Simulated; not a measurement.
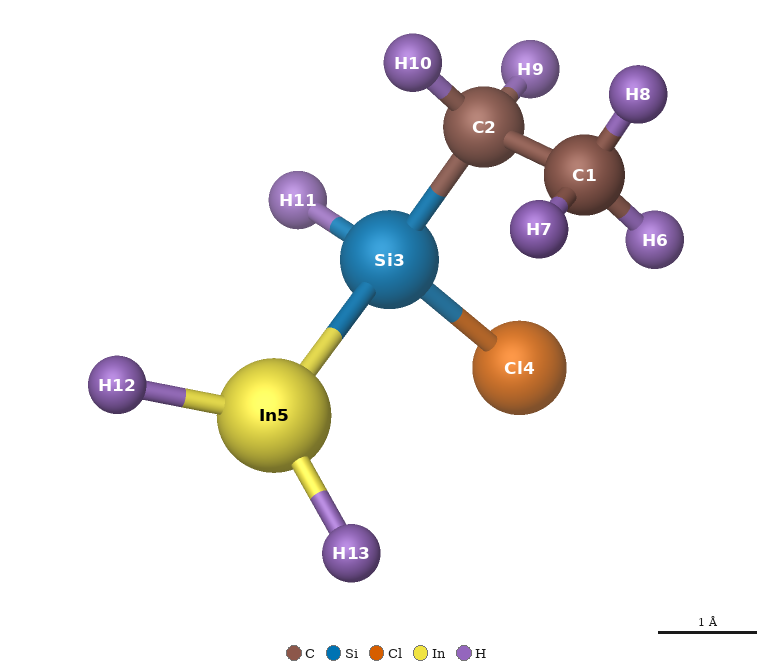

(Drawn from a calculation with the program.)

Atoms carry their numbers in the input. State: charge +1, doublet. Geometry: the geometry of the neutral molecule.

> Describe the coordination of atom 3.

Si3 has 4 neighbours (C2 at 1.88, Cl4 at 2.08, In5 at 2.59, H11 at 1.49 Å); the arrangement is tetrahedral.

> Describe the coordination of atom 2.

C2 has 4 neighbours (C1 at 1.52, Si3 at 1.88, H9 at 1.10, H10 at 1.10 Å); the arrangement is tetrahedral.

> What is the geometry at In5?

In5 has 3 neighbours (Si3 at 2.59, H12 at 1.73, H13 at 1.73 Å); the arrangement is trigonal planar.

> Describe the coordination of atom 1.

C1 has 4 neighbours (C2 at 1.52, H6 at 1.09, H7 at 1.09, H8 at 1.09 Å); the arrangement is tetrahedral.

> What is the dihedral angle C1–C2–Si3–Cl4?

65° in size, that is gauche.

Time and hardware: the PBE-D4/def2-TZVPP run behind this (13 atoms in its input) took 9 s of wall time on one NVIDIA H100 GPU, with 2 threads of AMD EPYC 7R13. The host and GPU were shared, so the time is rough. The program was a development build.
